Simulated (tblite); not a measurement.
## Geometry relaxation of C6H7FSi

- system: C6H7FSi
- method: GFN2-xTB geometry optimisation, gas phase (tblite 0.8.0)

It belongs to a series of runs on one base structure; here: C replaced by Si.

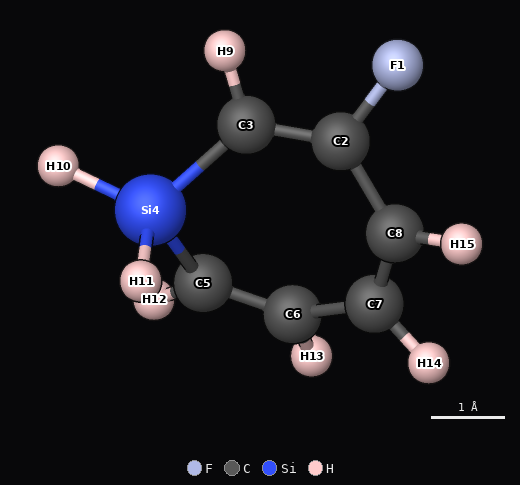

**Figure 1.** The input geometry (ball-and-stick view, seen at a tilt; atoms are numbered from 1 in the order of the input).

### Input file
```
{"job": {"kind": "relax", "xc": "GFN2-xTB", "basis": "xTB"}, "charge": 0, "multiplicity": 1}
F     -0.862900     2.836200    -0.622200
C     -0.545100     1.584800    -0.194000
C     -1.507400     0.682900    -0.228300
Si    -1.416900    -1.072200     0.265400
C      0.247300    -1.658200    -0.314400
C      1.358500    -0.977000    -0.277900
C      1.637500     0.369700     0.223900
C      0.861200     1.433400     0.272900
H     -2.457000     1.053600    -0.609500
H     -2.497200    -1.907600    -0.222700
H     -1.306900    -1.097200     1.743100
H      0.275100    -2.660700    -0.744900
H      2.248100    -1.471600    -0.662400
H      2.637900     0.562700     0.640600
H      1.323600     2.329100     0.708400
```

The first line tells a small driver script what to run in tblite; the rest is the geometry in Å.

Machine: 1 CPU thread, shared host.

Launch command:
```bash
OMP_NUM_THREADS=1 python <driver script> task.json out
```

### What the program printed
```
step      E/eV     max force
  0    -620.07901    2.431
  1    -620.17378    1.692
  2    -620.23263    0.496
  3    -620.26355    0.446
  4    -620.29735    0.691
  5    -620.32353    0.630
  6    -620.33419    0.310
  7    -620.33969    0.202
  8    -620.34348    0.162
  9    -620.34640    0.145
 10    -620.34773    0.080
 11    -620.34839    0.075
 12    -620.34903    0.068
 13    -620.34980    0.077
 14    -620.35039    0.054
 15    -620.35070    0.037
 16    -620.35090    0.044
 17    -620.35109    0.040
 18    -620.35125    0.031
 19    -620.35137    0.029
 20    -620.35147    0.026
 21    -620.35158    0.035
 22    -620.35170    0.030
 23    -620.35179    0.021
 24    -620.35183    0.016
 25    -620.35186    0.012
 26    -620.35189    0.014
 27    -620.35191    0.014
 28    -620.35193    0.011
 29    -620.35195    0.008
```

### Trajectory as extended XYZ (Å, eV, eV/Å), 15 of the 30 frames kept, from step=0 to step=29
```
15
Properties=species:S:1:pos:R:3:forces:R:3 step=0 energy=-620.07901
F    -0.8629    2.8362   -0.6222    0.3120   0.1540   0.1760
C    -0.5451    1.5848   -0.1940    1.6100   0.1060   0.3020
C    -1.5074    0.6829   -0.2283   -0.9820   0.5640  -0.5540
Si   -1.4169   -1.0722    0.2654    0.3000  -0.5570   1.1510
C     0.2473   -1.6582   -0.3144   -1.4670  -1.2010  -0.4220
C     1.3585   -0.9770   -0.2779    2.1290   1.1710  -0.0740
C     1.6375    0.3697    0.2239    0.6440  -1.2230   0.2790
C     0.8612    1.4334    0.2729   -1.7170   1.5350  -0.0620
H    -2.4570    1.0536   -0.6095    0.0770  -0.0330   0.0080
H    -2.4972   -1.9076   -0.2227   -0.1910  -0.0490  -0.1320
H    -1.3069   -1.0972    1.7431   -0.2580  -0.0970  -0.0300
H     0.2751   -2.6607   -0.7449    0.1300   0.2090   0.0500
H     2.2481   -1.4716   -0.6624    0.2030   0.0940   0.0970
H     2.6379    0.5627    0.6406   -0.2790  -0.5790  -0.3850
H     1.3236    2.3291    0.7084   -0.5120  -0.0940  -0.4040
15
Properties=species:S:1:pos:R:3:forces:R:3 step=2 energy=-620.23263
F    -0.8546    2.8407   -0.6173    0.3580   0.1360   0.1970
C    -0.5223    1.5837   -0.1903   -0.1660  -0.0420  -0.1180
C    -1.5183    0.6949   -0.2378    0.1180  -0.0160  -0.0460
Si   -1.4127   -1.0812    0.2905    0.0650   0.0610   0.3440
C     0.2379   -1.6682   -0.3226    0.3240   0.1880  -0.1570
C     1.3811   -0.9661   -0.2806   -0.0570  -0.0850  -0.0840
C     1.6390    0.3607    0.2318   -0.3900   0.1360   0.1720
C     0.8384    1.4487    0.2727    0.1160  -0.2480   0.1030
H    -2.4590    1.0552   -0.6116   -0.1720   0.1600  -0.1530
H    -2.5014   -1.9083   -0.2254   -0.0490   0.0440  -0.0240
H    -1.3134   -1.0998    1.7452   -0.2140  -0.1030   0.3410
H     0.2785   -2.6603   -0.7463    0.1240  -0.0610  -0.1140
H     2.2570   -1.4712   -0.6611    0.3480   0.0310   0.0420
H     2.6338    0.5494    0.6319   -0.0310  -0.3640  -0.2190
H     1.3116    2.3298    0.6990   -0.3740   0.1620  -0.2830
15
Properties=species:S:1:pos:R:3:forces:R:3 step=4 energy=-620.29735
F    -0.8274    2.8516   -0.6025    0.2270   0.0710   0.1140
C    -0.5235    1.5812   -0.1959   -0.0700   0.0510  -0.0120
C    -1.5190    0.6973   -0.2450   -0.2930  -0.1230  -0.0610
Si   -1.4065   -1.0806    0.3184    0.1320   0.0550  -0.2010
C     0.2531   -1.6605   -0.3352   -0.5700  -0.3890  -0.0390
C     1.3859   -0.9684   -0.2875    0.5530   0.2390  -0.0190
C     1.6203    0.3607    0.2453    0.2310  -0.4990  -0.0760
C     0.8321    1.4414    0.2784   -0.2510   0.1470   0.0080
H    -2.4683    1.0653   -0.6216    0.1310  -0.0070  -0.0220
H    -2.5044   -1.9041   -0.2268    0.1490   0.1640   0.0980
H    -1.3303   -1.1079    1.7707   -0.1580  -0.0860   0.3450
H     0.2882   -2.6633   -0.7546    0.0820   0.1620  -0.0420
H     2.2827   -1.4674   -0.6571    0.0420   0.2100   0.1070
H     2.6296    0.5206    0.6145   -0.0160  -0.1530  -0.0560
H     1.2829    2.3422    0.6772   -0.1890   0.1600  -0.1440
15
Properties=species:S:1:pos:R:3:forces:R:3 step=6 energy=-620.33419
F    -0.7942    2.8644   -0.5845    0.0130  -0.0180   0.0300
C    -0.5292    1.5789   -0.2003   -0.0660  -0.0510   0.0800
C    -1.5299    0.6965   -0.2537   -0.0660   0.0250   0.0090
Si   -1.3964   -1.0773    0.3351    0.0720   0.0550  -0.1220
C     0.2557   -1.6618   -0.3465   -0.2350  -0.1900   0.0690
C     1.3970   -0.9707   -0.2943    0.0880   0.0020   0.0460
C     1.6121    0.3472    0.2532    0.0740   0.0000  -0.1560
C     0.8190    1.4346    0.2831    0.0400  -0.1580  -0.0370
H    -2.4717    1.0735   -0.6323    0.0310  -0.0550  -0.0370
H    -2.4989   -1.8918   -0.2225    0.1780   0.1570   0.1270
H    -1.3532   -1.1191    1.8065   -0.1020  -0.0460  -0.0210
H     0.3003   -2.6610   -0.7658    0.0010   0.0770  -0.0790
H     2.3086   -1.4550   -0.6493   -0.0830   0.1500   0.0620
H     2.6271    0.4899    0.5980    0.0960   0.0630   0.0910
H     1.2494    2.3598    0.6513   -0.0410  -0.0130  -0.0620
15
Properties=species:S:1:pos:R:3:forces:R:3 step=8 energy=-620.34348
F    -0.7880    2.8650   -0.5796   -0.0160  -0.0470   0.0350
C    -0.5328    1.5763   -0.1967    0.0190  -0.0300   0.0430
C    -1.5350    0.6968   -0.2543    0.0460   0.0440   0.0230
Si   -1.3913   -1.0730    0.3324    0.0240   0.0580   0.1270
C     0.2507   -1.6675   -0.3442    0.1480   0.0520   0.0390
C     1.3962   -0.9738   -0.2927   -0.1300  -0.0480   0.0510
C     1.6171    0.3435    0.2466   -0.0250   0.1480  -0.0100
C     0.8174    1.4279    0.2819    0.0720  -0.1090  -0.0240
H    -2.4715    1.0721   -0.6365   -0.0820  -0.0180  -0.0640
H    -2.4888   -1.8814   -0.2151    0.0360   0.0520   0.0430
H    -1.3626   -1.1235    1.8107   -0.0760  -0.0220  -0.1240
H     0.3021   -2.6581   -0.7726   -0.0300  -0.0490  -0.0960
H     2.3094   -1.4457   -0.6451   -0.0060   0.0010  -0.0080
H     2.6311    0.4885    0.5999    0.0350   0.0520   0.0270
H     1.2414    2.3609    0.6433   -0.0130  -0.0840  -0.0610
15
Properties=species:S:1:pos:R:3:forces:R:3 step=10 energy=-620.34773
F    -0.7852    2.8628   -0.5748   -0.0130  -0.0120   0.0260
C    -0.5334    1.5736   -0.1926    0.0220   0.0170  -0.0170
C    -1.5372    0.6989   -0.2536   -0.0320  -0.0140   0.0050
Si   -1.3866   -1.0675    0.3367    0.0170   0.0160   0.0460
C     0.2519   -1.6707   -0.3410    0.0620   0.0170   0.0080
C     1.3937   -0.9753   -0.2888    0.0480   0.0140   0.0190
C     1.6216    0.3445    0.2426   -0.0210   0.0220   0.0740
C     0.8176    1.4222    0.2799    0.0070  -0.0030  -0.0100
H    -2.4748    1.0699   -0.6420   -0.0220  -0.0200  -0.0260
H    -2.4813   -1.8727   -0.2085   -0.0340  -0.0020  -0.0020
H    -1.3723   -1.1272    1.8074   -0.0470  -0.0070  -0.0030
H     0.3013   -2.6579   -0.7815   -0.0340  -0.0010  -0.0430
H     2.3090   -1.4402   -0.6432    0.0090  -0.0510  -0.0310
H     2.6346    0.4906    0.6021   -0.0040   0.0370  -0.0210
H     1.2366    2.3571    0.6354    0.0430  -0.0150  -0.0240
15
Properties=species:S:1:pos:R:3:forces:R:3 step=12 energy=-620.34903
F    -0.7843    2.8621   -0.5713   -0.0180   0.0190   0.0060
C    -0.5336    1.5726   -0.1925    0.0020   0.0160  -0.0090
C    -1.5389    0.6997   -0.2534   -0.0450  -0.0320  -0.0060
Si   -1.3839   -1.0653    0.3408    0.0050  -0.0290  -0.0610
C     0.2557   -1.6708   -0.3398   -0.0380  -0.0140   0.0080
C     1.3964   -0.9750   -0.2867    0.0650  -0.0100   0.0060
C     1.6219    0.3449    0.2460    0.0120  -0.0500   0.0330
C     0.8174    1.4209    0.2789   -0.0230   0.0150  -0.0010
H    -2.4774    1.0682   -0.6456    0.0220  -0.0260   0.0000
H    -2.4808   -1.8697   -0.2064   -0.0080   0.0100   0.0050
H    -1.3788   -1.1291    1.8075   -0.0310  -0.0010   0.0600
H     0.2993   -2.6574   -0.7870   -0.0190   0.0580  -0.0080
H     2.3102   -1.4413   -0.6443    0.0110  -0.0240  -0.0200
H     2.6355    0.4929    0.6011    0.0130   0.0440  -0.0030
H     1.2370    2.3555    0.6307    0.0520   0.0240  -0.0080
15
Properties=species:S:1:pos:R:3:forces:R:3 step=15 energy=-620.35070
F    -0.7870    2.8625   -0.5669   -0.0090   0.0050  -0.0030
C    -0.5352    1.5717   -0.1927    0.0040   0.0050   0.0230
C    -1.5417    0.6985   -0.2531    0.0330  -0.0130  -0.0120
Si   -1.3811   -1.0656    0.3412   -0.0250  -0.0180   0.0180
C     0.2591   -1.6701   -0.3368   -0.0190   0.0220  -0.0030
C     1.4028   -0.9774   -0.2823   -0.0160  -0.0210   0.0100
C     1.6235    0.3426    0.2530    0.0090   0.0020  -0.0300
C     0.8171    1.4196    0.2778    0.0080  -0.0150   0.0110
H    -2.4793    1.0628   -0.6503    0.0160  -0.0110   0.0090
H    -2.4816   -1.8654   -0.2037   -0.0090  -0.0080  -0.0120
H    -1.3902   -1.1310    1.8111   -0.0110   0.0050   0.0040
H     0.2941   -2.6509   -0.7954    0.0050   0.0280  -0.0060
H     2.3126   -1.4460   -0.6484    0.0130   0.0110   0.0090
H     2.6383    0.5024    0.6005    0.0030   0.0090   0.0050
H     1.2444    2.3544    0.6241   -0.0010  -0.0010  -0.0230
15
Properties=species:S:1:pos:R:3:forces:R:3 step=17 energy=-620.35109
F    -0.7885    2.8629   -0.5662    0.0020  -0.0190   0.0100
C    -0.5353    1.5719   -0.1911    0.0090  -0.0060   0.0100
C    -1.5403    0.6970   -0.2539    0.0250  -0.0060   0.0000
Si   -1.3824   -1.0671    0.3419   -0.0170   0.0110   0.0340
C     0.2578   -1.6686   -0.3363    0.0140   0.0190  -0.0050
C     1.4036   -0.9792   -0.2806   -0.0080   0.0210   0.0060
C     1.6248    0.3418    0.2524    0.0000   0.0230  -0.0050
C     0.8175    1.4186    0.2782    0.0100   0.0000  -0.0020
H    -2.4781    1.0606   -0.6505    0.0110  -0.0060   0.0040
H    -2.4825   -1.8651   -0.2040   -0.0190  -0.0180  -0.0170
H    -1.3935   -1.1310    1.8124   -0.0100   0.0030  -0.0070
H     0.2932   -2.6471   -0.7976   -0.0010  -0.0080  -0.0150
H     2.3138   -1.4463   -0.6486   -0.0070   0.0050   0.0150
H     2.6392    0.5054    0.6008   -0.0050  -0.0100  -0.0090
H     1.2464    2.3542    0.6211   -0.0050  -0.0080  -0.0200
15
Properties=species:S:1:pos:R:3:forces:R:3 step=19 energy=-620.35137
F    -0.7891    2.8623   -0.5646    0.0050  -0.0180   0.0130
C    -0.5347    1.5717   -0.1893    0.0060  -0.0150  -0.0070
C    -1.5380    0.6953   -0.2546   -0.0040  -0.0060   0.0120
Si   -1.3843   -1.0678    0.3444    0.0010   0.0000  -0.0080
C     0.2572   -1.6665   -0.3364    0.0030  -0.0030  -0.0010
C     1.4041   -0.9793   -0.2791   -0.0040   0.0280  -0.0040
C     1.6259    0.3420    0.2518    0.0010   0.0090   0.0130
C     0.8179    1.4180    0.2784    0.0040   0.0170  -0.0110
H    -2.4764    1.0585   -0.6505    0.0100  -0.0030  -0.0010
H    -2.4842   -1.8658   -0.2052   -0.0030  -0.0070  -0.0060
H    -1.3971   -1.1310    1.8140   -0.0090   0.0000   0.0050
H     0.2925   -2.6441   -0.8003   -0.0050  -0.0040  -0.0070
H     2.3147   -1.4460   -0.6476   -0.0200   0.0020   0.0170
H     2.6398    0.5067    0.6002    0.0080  -0.0110  -0.0110
H     1.2473    2.3541    0.6171    0.0070   0.0110  -0.0050
15
Properties=species:S:1:pos:R:3:forces:R:3 step=21 energy=-620.35158
F    -0.7892    2.8605   -0.5625   -0.0030   0.0020   0.0030
C    -0.5338    1.5703   -0.1884    0.0030  -0.0100  -0.0080
C    -1.5365    0.6935   -0.2543   -0.0140  -0.0050   0.0130
Si   -1.3857   -1.0687    0.3458    0.0080  -0.0240  -0.0240
C     0.2571   -1.6650   -0.3365   -0.0180  -0.0110   0.0020
C     1.4039   -0.9775   -0.2782   -0.0120   0.0000  -0.0050
C     1.6268    0.3431    0.2523    0.0040  -0.0080   0.0100
C     0.8188    1.4186    0.2778    0.0080   0.0140  -0.0040
H    -2.4744    1.0567   -0.6506    0.0000   0.0030  -0.0040
H    -2.4857   -1.8669   -0.2066    0.0140   0.0040   0.0050
H    -1.4008   -1.1310    1.8154   -0.0080  -0.0030   0.0020
H     0.2917   -2.6420   -0.8030    0.0000   0.0110   0.0040
H     2.3139   -1.4456   -0.6456   -0.0120   0.0030   0.0090
H     2.6409    0.5070    0.5989    0.0190  -0.0030  -0.0050
H     1.2485    2.3549    0.6136    0.0110   0.0280   0.0030
15
Properties=species:S:1:pos:R:3:forces:R:3 step=23 energy=-620.35179
F    -0.7900    2.8585   -0.5603   -0.0100   0.0110  -0.0070
C    -0.5326    1.5683   -0.1880    0.0010   0.0050   0.0020
C    -1.5356    0.6915   -0.2529   -0.0020   0.0030   0.0040
Si   -1.3868   -1.0708    0.3458   -0.0010  -0.0140   0.0000
C     0.2561   -1.6640   -0.3364   -0.0100  -0.0030   0.0000
C     1.4024   -0.9756   -0.2775   -0.0090  -0.0170   0.0070
C     1.6280    0.3441    0.2533    0.0030  -0.0060   0.0010
C     0.8206    1.4202    0.2769    0.0100   0.0030   0.0070
H    -2.4723    1.0551   -0.6508   -0.0080   0.0070  -0.0020
H    -2.4864   -1.8680   -0.2078    0.0100   0.0000   0.0030
H    -1.4045   -1.1311    1.8163   -0.0050  -0.0080  -0.0110
H     0.2907   -2.6396   -0.8054    0.0060   0.0030   0.0040
H     2.3120   -1.4451   -0.6429    0.0020  -0.0010  -0.0030
H     2.6433    0.5071    0.5973    0.0110  -0.0020  -0.0040
H     1.2507    2.3574    0.6105    0.0020   0.0210  -0.0010
15
Properties=species:S:1:pos:R:3:forces:R:3 step=25 energy=-620.35186
F    -0.7907    2.8583   -0.5600   -0.0050   0.0010  -0.0050
C    -0.5322    1.5679   -0.1877    0.0000   0.0080   0.0070
C    -1.5354    0.6910   -0.2522    0.0040   0.0070   0.0000
Si   -1.3872   -1.0720    0.3457   -0.0050   0.0100   0.0050
C     0.2552   -1.6640   -0.3364    0.0040   0.0000   0.0000
C     1.4016   -0.9757   -0.2768    0.0030  -0.0040   0.0110
C     1.6285    0.3442    0.2538   -0.0010   0.0030   0.0010
C     0.8217    1.4210    0.2770    0.0020   0.0010   0.0040
H    -2.4720    1.0550   -0.6509    0.0000   0.0030   0.0030
H    -2.4862   -1.8686   -0.2081   -0.0010  -0.0080  -0.0020
H    -1.4059   -1.1316    1.8159   -0.0050  -0.0090  -0.0060
H     0.2907   -2.6389   -0.8059    0.0040  -0.0080  -0.0010
H     2.3113   -1.4450   -0.6423    0.0000  -0.0030  -0.0040
H     2.6446    0.5070    0.5965    0.0010  -0.0050  -0.0060
H     1.2515    2.3593    0.6096   -0.0020   0.0030  -0.0060
15
Properties=species:S:1:pos:R:3:forces:R:3 step=27 energy=-620.35191
F    -0.7915    2.8585   -0.5602    0.0030  -0.0030   0.0000
C    -0.5319    1.5683   -0.1870   -0.0010   0.0040   0.0050
C    -1.5351    0.6913   -0.2518    0.0020   0.0050   0.0010
Si   -1.3878   -1.0722    0.3458   -0.0010   0.0110  -0.0080
C     0.2548   -1.6641   -0.3364    0.0060  -0.0020   0.0030
C     1.4014   -0.9761   -0.2756    0.0060   0.0070   0.0030
C     1.6288    0.3443    0.2542   -0.0020   0.0040   0.0000
C     0.8225    1.4217    0.2773   -0.0070   0.0020  -0.0030
H    -2.4719    1.0552   -0.6507    0.0070   0.0020   0.0060
H    -2.4859   -1.8695   -0.2084   -0.0020  -0.0070  -0.0040
H    -1.4074   -1.1328    1.8153   -0.0040  -0.0090   0.0040
H     0.2911   -2.6389   -0.8062    0.0000  -0.0050   0.0020
H     2.3110   -1.4452   -0.6421   -0.0040  -0.0020   0.0010
H     2.6456    0.5065    0.5955   -0.0040  -0.0010  -0.0040
H     1.2518    2.3610    0.6083    0.0010  -0.0070  -0.0060
15
Properties=species:S:1:pos:R:3:forces:R:3 step=29 energy=-620.35195
F    -0.7920    2.8584   -0.5602    0.0050   0.0030   0.0010
C    -0.5317    1.5687   -0.1862   -0.0020   0.0010   0.0000
C    -1.5347    0.6916   -0.2513   -0.0020   0.0000   0.0030
Si   -1.3883   -1.0719    0.3456    0.0020  -0.0050  -0.0060
C     0.2549   -1.6641   -0.3361    0.0000  -0.0020   0.0050
C     1.4014   -0.9760   -0.2745   -0.0010   0.0030  -0.0050
C     1.6290    0.3447    0.2545   -0.0020  -0.0010  -0.0020
C     0.8228    1.4223    0.2774   -0.0040  -0.0010  -0.0040
H    -2.4713    1.0554   -0.6503    0.0020   0.0040   0.0040
H    -2.4859   -1.8705   -0.2089    0.0030   0.0000  -0.0030
H    -1.4090   -1.1342    1.8152   -0.0030  -0.0070   0.0010
H     0.2914   -2.6389   -0.8065    0.0000   0.0030   0.0060
H     2.3105   -1.4454   -0.6418   -0.0010   0.0010   0.0050
H     2.6462    0.5061    0.5943   -0.0030   0.0050  -0.0010
H     1.2523    2.3619    0.6068    0.0050  -0.0050  -0.0030
```

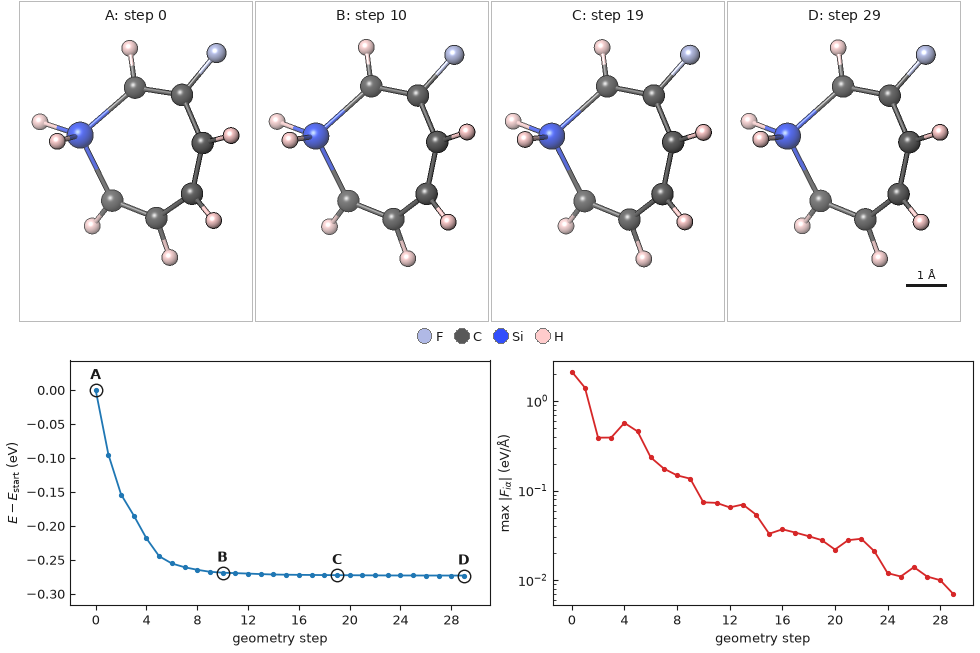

**Figure 2.** Frames of the relaxation (ball-and-stick view, seen at a tilt) above the curves, on which the letters mark them (steps are counted from 0).

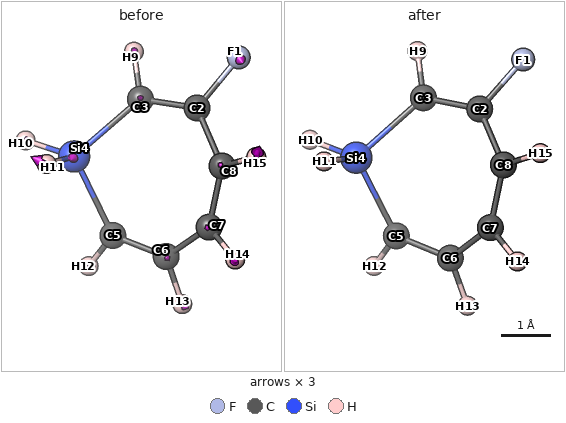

**Figure 3.** Before (left) and after (right) the relaxation, at one scale (ball-and-stick view, seen at a tilt). The pink arrows give the displacements, magnified 3 times. The energy falls by 0.273 eV in 29 geometry steps. Largest force component: 2.1 eV/Å at the start, 0.007 eV/Å at the end. The largest moves after the best rigid fit, 0.13 Å, are those of H11 and H15. Largest moves by element: H 0.13 Å, F 0.10 Å, Si 0.08 Å, C 0.04 Å. Among the contacts that change: C2–C8 1.489 → 1.439 Å, C3–Si4 1.825 → 1.868 Å, C5–C6 1.304 → 1.339 Å, C7–C8 1.318 → 1.346 Å. Among the angles that change: C5–Si4–H11 103.9° → 111.2°, C3–Si4–H10 115.2° → 109.6°, C2–C3–Si4 127.9° → 123.1°. (Atoms are counted from 1 in the order of the input.)

### Key numbers

| quantity | value |
| --- | --- |
| outcome | converged |
| total energy | −620.3519 eV |
| peak memory | 0.18 GiB |

The GFN2-xTB geometry optimisation behind this (15 atoms in its input) needed 0.31 s (wall time) on one thread of Arm Neoverse N1. The machine was shared with other jobs, which can slow a run.
